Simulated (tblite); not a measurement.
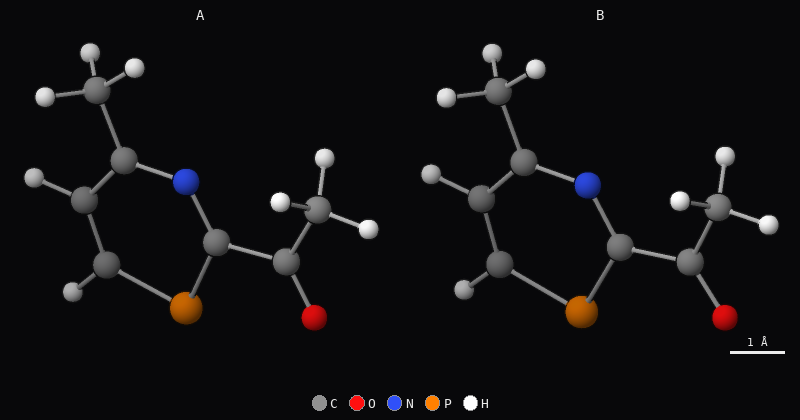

Two geometries of C7H8NOP, drawn at one scale. One is the start of a relaxation, the other its converged end. Style: ball-and-stick. Shown at a tilt.

Method: GFN2-xTB geometry optimisation, gas phase (tblite 0.8.0). 

Question: Which geometry has the lower energy?

Answer: Structure A is the relaxed one. The O atom moves most after the best rigid fit: 0.24 Å. By element the largest moves are O 0.24 Å, H 0.19 Å, C 0.15 Å, P 0.14 Å, N 0.07 Å. Among the contacts that change: C–P 1.849 → 1.759 Å, C–P 1.821 → 1.748 Å, C–N 1.365 → 1.318 Å, C–O 1.246 → 1.213 Å. Bond angles that change, for instance: C–C–P 120.4° → 112.2°, N–C–P 123.7° → 129.0°, C–C–O 120.2° → 124.4°. Over 35 geometry steps the energy falls by 10.6 kcal/mol.

The GFN2-xTB geometry optimisation behind this (18 atoms in its input) needed 0.29 s (wall time) on one thread of Arm Neoverse V1, with a peak memory of 0.18 GiB. The host was shared with other jobs, which can slow a run.
